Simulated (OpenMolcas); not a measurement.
# Single-point calculation, with input and output: C2H5F3V (part 2 of 3)

The same run, continued: C2H5F3V, multiplicity 2, SMILES C[CH2][V]([F])([F])[F]; HF/ANO-RCC-MB, ROHF, DKH2 (OpenMolcas 26.06). The geometry comes from this level: GFN2-xTB.

Geometry of the input (Å):
```
V  -0.2077  -0.2562  -1.6357
C  -0.2714  -0.4045  0.4764
C  0.5077  0.7259  1.1024
H  0.1547  -1.3825  0.7274
H  -1.3317  -0.3716  0.7522
H  0.4572  0.6556  2.1910
H  1.5600  0.6756  0.8115
H  0.0882  1.6921  0.8096
F  1.3636  -0.5683  -1.7214
F  -1.2372  0.9734  -1.6951
F  -1.0834  -1.7395  -1.8183
```

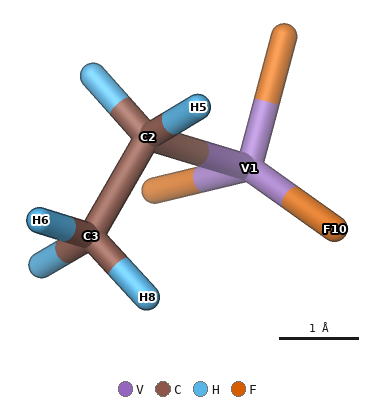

**Figure 1.** The structure (stick view, seen at a tilt; atoms are numbered from 1 in the order of the input). Sticks mark near contacts.

**Log, continued**
```
   1  -324.980625315 -1698.253761235   936.012010049   0.00E+00    5.56E-01*   1.70E-01*    1.15E+01   2.03E+02   None         0.
   2  -325.227424906 -1690.356630086   927.868079309  -2.47E-01*   3.13E-01*   9.10E-02*    2.11E+00   2.02E+02   EDIIS        0.
   3  -325.257647944 -1696.438178854   933.919405039  -3.02E-02*   7.93E-02*   5.04E-02*    1.41E+00   2.03E+02   EDIIS        0.
   4  -325.310475960 -1692.380312197   929.808710366  -5.28E-02*   2.48E-02*   1.24E-02*    3.76E-01   2.02E+02   c2DIIS       0.
   5  -325.314710077 -1693.312990107   930.737154159  -4.23E-03*   5.02E-02*   5.24E-03*    1.37E-01   2.02E+02   QNRc2DIIS    0.
   6  -325.315356308 -1693.219408102   930.642925923  -6.46E-04*   2.59E-01*   6.54E-03*    7.92E-02   2.02E+02   QNRc2DIIS    0.
   7  -325.317646699 -1693.316716692   930.737944122  -2.29E-03*   4.74E-01*   1.04E-02*    4.00E-01   2.02E+02   QNRc2DIIS    0.
   8  -325.319187895 -1693.584650227   931.004336461  -1.54E-03*   7.82E-02*   1.75E-02*    7.29E-01   2.02E+02   QNRc2DIIS    0.
   9  -325.322226778 -1693.584439790   931.001087140  -3.04E-03*   1.34E-01*   1.45E-02*    1.40E-01   2.02E+02   QNRc2DIIS    0.
  10  -325.326778678 -1693.916413832   931.328509284  -4.55E-03*   2.42E-01*   1.06E-02*    2.34E-01   2.02E+02   QNRc2DIIS    0.
  11  -325.330499203 -1693.915057692   931.323432619  -3.72E-03*   8.80E-02*   9.81E-03*    4.10E-01   2.02E+02   QNRc2DIIS    0.
  12  -325.331434013 -1694.077505975   931.484946091  -9.35E-04*   1.47E-01*   6.63E-03*    1.38E-01   2.02E+02   QNRc2DIIS    0.
  13  -325.332506655 -1694.237440576   931.643808050  -1.07E-03*   1.80E-02*   1.57E-03*    2.37E-01   2.02E+02   QNRc2DIIS    0.
  14  -325.332558764 -1694.263426222   931.669741588  -5.21E-05*   1.15E-02*   5.12E-04*    3.08E-02   2.02E+02   QNRc2DIIS    0.
  15  -325.332568770 -1694.282464299   931.688769658  -1.00E-05*   4.21E-03*   1.97E-04*    1.96E-02   2.02E+02   QNRc2DIIS    0.
  16  -325.332569974 -1694.276708498   931.683012653  -1.20E-06*   1.73E-03*   9.78E-05     6.91E-03   2.02E+02   QNRc2DIIS    0.
  17  -325.332570302 -1694.276660934   931.682964762  -3.28E-07*   8.08E-04    3.91E-05     2.83E-03   2.02E+02   QNRc2DIIS    0.
  18  -325.332570368 -1694.276220692   931.682524452  -6.66E-08*   2.12E-04    1.02E-05     1.39E-03   2.02E+02   QNRc2DIIS    0.
  19  -325.332570374 -1694.276236644   931.682540399  -6.09E-09*   1.97E-04    7.74E-06     3.74E-04   2.02E+02   QNRc2DIIS    0.
  20  -325.332570377 -1694.276214476   931.682518228  -2.86E-09*   1.21E-04    5.74E-06     3.40E-04   2.02E+02   QNRc2DIIS    0.
  21  -325.332570378 -1694.276215342   931.682519093  -1.00E-09*   2.93E-05    5.21E-06     2.07E-04   2.02E+02   QNRc2DIIS    0.
  22  -325.332570379 -1694.276220498   931.682524248  -3.68E-10    1.20E-05    5.09E-06     4.85E-05   2.02E+02   QNRc2DIIS    0.

       Convergence after  22 Iterations
--

 *****************************************************************************************************************************
 *                                             SCF/KS-DFT Program, Final results                                             *
 *                                                       Final Results                                                       *
 *****************************************************************************************************************************

::    Total SCF energy                              -1325.3325703787
      One-electron energy                           -2694.2762204976
      Two-electron energy                             931.6825242482
      Nuclear repulsion energy                        437.2611258707
      Kinetic energy (interpolated)                  1361.4276263549
      Virial theorem                                    0.9734873487
      Total spin, S(S+1)                                1.2845879040
      Total spin, S                                     0.7387848497
      Max non-diagonal density matrix element           0.0000055876
      Max non-diagonal Fock matrix element              0.0000034528

      All orbitals with orbital energies smaller than  E(LUMO)+0.5 are printed

++    Molecular orbitals:
      -------------------

      Title: UHF orbitals (alpha)

      Molecular orbitals for symmetry species 1: a

          Orbital            1         2         3         4         5         6         7         8         9        10
          Energy         -203.1190  -26.2071  -26.2070  -26.1016  -24.4362  -20.3433  -20.3427  -20.3405  -11.3456  -11.3213
          Occ. No.          1.0000    1.0000    1.0000    1.0000    1.0000    1.0000    1.0000    1.0000    1.0000    1.0000

          Orbital           11        12        13        14        15        16        17        18        19        20
          Energy           -3.4798   -2.3075   -2.2999   -2.2940   -1.5907   -1.5450   -1.4851   -1.0710   -0.8635   -0.7437
          Occ. No.          1.0000    1.0000    1.0000    1.0000    1.0000    1.0000    1.0000    1.0000    1.0000    1.0000

          Orbital           21        22        23        24        25        26        27        28        29        30
          Energy           -0.7015   -0.6968   -0.6861   -0.6593   -0.6539   -0.6348   -0.6327   -0.6263   -0.5993   -0.5765
          Occ. No.          1.0000    1.0000    1.0000    1.0000    1.0000    1.0000    1.0000    1.0000    1.0000    1.0000

          Orbital           31        32        33        34        35        36        37        38        39        40
          Energy           -0.5614   -0.5508   -0.4955   -0.4752    0.0496    0.0769    0.0870    0.1082    0.1999    0.3195
          Occ. No.          1.0000    1.0000    1.0000    1.0000    0.0000    0.0000    0.0000    0.0000    0.0000    0.0000

          Orbital           41        42        43        44
          Energy            0.3523    0.3553    0.5136    0.5429
          Occ. No.          0.0000    0.0000    0.0000    0.0000

--

++    Static properties:
      ------------------

      LoProp Charges per center

                   V1       C2       C3       H4       H5       H6       H7       H8       F9       F10
      Nuclear     23.0000   6.0000   6.0000   1.0000   1.0000   1.0000   1.0000   1.0000   9.0000   9.0000
      Electronic -21.4991  -6.2640  -6.3247  -0.8838  -0.8842  -0.8824  -0.8851  -0.8873  -9.4732  -9.4737

      Total        1.5009  -0.2640  -0.3247   0.1162   0.1158   0.1176   0.1149   0.1127  -0.4732  -0.4737

                   F11
      Nuclear      9.0000
      Electronic  -9.5424

      Total       -0.5424
--

      All orbitals with orbital energies smaller than  E(LUMO)+0.5 are printed

++    Molecular orbitals:
      -------------------

      Title: UHF orbitals (beta)

      Molecular orbitals for symmetry species 1: a

          Orbital            1         2         3         4         5         6         7         8         9        10
          Energy         -203.1188  -26.2089  -26.2088  -26.0999  -24.4050  -20.3309  -20.3071  -20.2948  -11.3450  -11.3434
          Occ. No.          1.0000    1.0000    1.0000    1.0000    1.0000    1.0000    1.0000    1.0000    1.0000    1.0000

          Orbital           11        12        13        14        15        16        17        18        19        20
          Energy           -3.3685   -2.2431   -2.1511   -2.1021   -1.5930   -1.5475   -1.4789   -1.1021   -0.9004   -0.7278
          Occ. No.          1.0000    1.0000    1.0000    1.0000    1.0000    1.0000    1.0000    1.0000    1.0000    1.0000

          Orbital           21        22        23        24        25        26        27        28        29        30
          Energy           -0.7014   -0.6986   -0.6733   -0.6595   -0.6573   -0.6396   -0.6368   -0.6048   -0.5953   -0.5667
          Occ. No.          1.0000    1.0000    1.0000    1.0000    1.0000    1.0000    1.0000    1.0000    1.0000    1.0000

          Orbital           31        32        33        34        35        36        37        38        39        40
          Energy           -0.5598   -0.5575   -0.4889    0.0906    0.1198    0.1407    0.1473    0.1545    0.2654    0.3308
          Occ. No.          1.0000    1.0000    1.0000    0.0000    0.0000    0.0000    0.0000    0.0000    0.0000    0.0000

          Orbital           41        42        43        44        45
          Energy            0.3483    0.3583    0.5044    0.5349    0.5471
          Occ. No.          0.0000    0.0000    0.0000    0.0000    0.0000

--

++    Molecular charges:
      ------------------

      Mulliken charges per centre and basis function type
      ---------------------------------------------------

                            V1                      C2                      C3                      H4                      H5                      H6
                     alpha        beta       alpha        beta       alpha        beta       alpha        beta       alpha        beta       alpha        beta
      1s           1.0000      1.0000      1.0001      1.0003      1.0002      1.0002      0.4483      0.4019      0.4483      0.4027      0.3947      0.4342
      2s           1.0000      1.0000      0.5854      0.7131      0.6275      0.6095      0.0000      0.0000      0.0000      0.0000      0.0000      0.0000
      2px          1.0000      1.0000      0.5229      0.5709      0.5547      0.5395      0.0000      0.0000      0.0000      0.0000      0.0000      0.0000
      2pz          1.0000      1.0000      0.1669      0.7776      0.5681      0.5455      0.0000      0.0000      0.0000      0.0000      0.0000      0.0000
      2py          1.0000      1.0000      0.5013      0.5542      0.5399      0.5150      0.0000      0.0000      0.0000      0.0000      0.0000      0.0000
      3s           0.9975      0.9982      0.0000      0.0000      0.0000      0.0000      0.0000      0.0000      0.0000      0.0000      0.0000      0.0000
      3px          0.9945      0.9948      0.0000      0.0000      0.0000      0.0000      0.0000      0.0000      0.0000      0.0000      0.0000      0.0000
      3pz          0.9975      0.9968      0.0000      0.0000      0.0000      0.0000      0.0000      0.0000      0.0000      0.0000      0.0000      0.0000
      3py          0.9952      0.9953      0.0000      0.0000      0.0000      0.0000      0.0000      0.0000      0.0000      0.0000      0.0000      0.0000
      4s           0.0942      0.0240      0.0000      0.0000      0.0000      0.0000      0.0000      0.0000      0.0000      0.0000      0.0000      0.0000
      3d2+         0.2077      0.1679      0.0000      0.0000      0.0000      0.0000      0.0000      0.0000      0.0000      0.0000      0.0000      0.0000
      3d1+         0.3520      0.0923      0.0000      0.0000      0.0000      0.0000      0.0000      0.0000      0.0000      0.0000      0.0000      0.0000
      3d0          0.8260      0.1569      0.0000      0.0000      0.0000      0.0000      0.0000      0.0000      0.0000      0.0000      0.0000      0.0000
      3d1-         0.7639      0.0734      0.0000      0.0000      0.0000      0.0000      0.0000      0.0000      0.0000      0.0000      0.0000      0.0000
      3d2-         0.2253      0.1802      0.0000      0.0000      0.0000      0.0000      0.0000      0.0000      0.0000      0.0000      0.0000      0.0000
      4px          0.0386      0.0337      0.0000      0.0000      0.0000      0.0000      0.0000      0.0000      0.0000      0.0000      0.0000      0.0000
      4pz          0.0262      0.0332      0.0000      0.0000      0.0000      0.0000      0.0000      0.0000      0.0000      0.0000      0.0000      0.0000
      4py          0.0398      0.0339      0.0000      0.0000      0.0000      0.0000      0.0000      0.0000      0.0000      0.0000      0.0000      0.0000
      Total       11.5582      9.7806      2.7766      3.6162      3.2905      3.2097      0.4483      0.4019      0.4483      0.4027      0.3947      0.4342
      Total             21.3387                  6.3928                  6.5002                  0.8502                  0.8509                  0.8290

      Charge            1.6613                 -0.3928                 -0.5002                  0.1498                  0.1491                  0.1710

                            H7                      H8                      F9                      F10                     F11
                     alpha        beta       alpha        beta       alpha        beta       alpha        beta       alpha        beta
      1s           0.4170      0.4262      0.4183      0.4283      1.0000      1.0000      1.0000      1.0000      1.0000      1.0000
      2s           0.0000      0.0000      0.0000      0.0000      0.9718      0.9729      0.9718      0.9730      0.9729      0.9723
      2px          0.0000      0.0000      0.0000      0.0000      0.9134      0.9214      0.9146      0.9277      0.9238      0.9370
      2pz          0.0000      0.0000      0.0000      0.0000      0.9220      0.9324      0.9220      0.9325      0.9828      0.9387
      2py          0.0000      0.0000      0.0000      0.0000      0.9282      0.9408      0.9270      0.9345      0.8977      0.9169
      3s           0.0000      0.0000      0.0000      0.0000      0.0000      0.0000      0.0000      0.0000      0.0000      0.0000
      3px          0.0000      0.0000      0.0000      0.0000      0.0000      0.0000      0.0000      0.0000      0.0000      0.0000
      3pz          0.0000      0.0000      0.0000      0.0000      0.0000      0.0000      0.0000      0.0000      0.0000      0.0000
      3py          0.0000      0.0000      0.0000      0.0000      0.0000      0.0000      0.0000      0.0000      0.0000      0.0000
      4s           0.0000      0.0000      0.0000      0.0000      0.0000      0.0000      0.0000      0.0000      0.0000      0.0000
      3d2+         0.0000      0.0000      0.0000      0.0000      0.0000      0.0000      0.0000      0.0000      0.0000      0.0000
      3d1+         0.0000      0.0000      0.0000      0.0000      0.0000      0.0000      0.0000      0.0000      0.0000      0.0000
      3d0          0.0000      0.0000      0.0000      0.0000      0.0000      0.0000      0.0000      0.0000      0.0000      0.0000
      3d1-         0.0000      0.0000      0.0000      0.0000      0.0000      0.0000      0.0000      0.0000      0.0000      0.0000
      3d2-         0.0000      0.0000      0.0000      0.0000      0.0000      0.0000      0.0000      0.0000      0.0000      0.0000
      4px          0.0000      0.0000      0.0000      0.0000      0.0000      0.0000      0.0000      0.0000      0.0000      0.0000
      4pz          0.0000      0.0000      0.0000      0.0000      0.0000      0.0000      0.0000      0.0000      0.0000      0.0000
      4py          0.0000      0.0000      0.0000      0.0000      0.0000      0.0000      0.0000      0.0000      0.0000      0.0000
      Total        0.4170      0.4262      0.4183      0.4283      4.7355      4.7675      4.7355      4.7678      4.7772      4.7650
      Total              0.8432                  0.8466                  9.5030                  9.5033                  9.5422

      Charge            0.1568                  0.1534                 -0.5030                 -0.5033                 -0.5422

      Total electronic charge=   67.000000

      Total            charge=   -0.000000
--

++    Static properties:
      ------------------

      LoProp Charges per center

                   V1       C2       C3       H4       H5       H6       H7       H8       F9       F10
      Nuclear     23.0000   6.0000   6.0000   1.0000   1.0000   1.0000   1.0000   1.0000   9.0000   9.0000
      Electronic -21.4991  -6.2640  -6.3247  -0.8838  -0.8842  -0.8824  -0.8851  -0.8873  -9.4732  -9.4737

      Total        1.5009  -0.2640  -0.3247   0.1162   0.1158   0.1176   0.1149   0.1127  -0.4732  -0.4737

                   F11
      Nuclear      9.0000
      Electronic  -9.5424

      Total       -0.5424
--
```

Run time: the OpenMolcas run behind this (11 atoms in its input) needed 11 s of wall time on one thread of Intel Xeon Platinum 8581C (Emerald Rapids). Command: `pymolcas step1.input > step1.log`. The host was shared, so the time is rough.
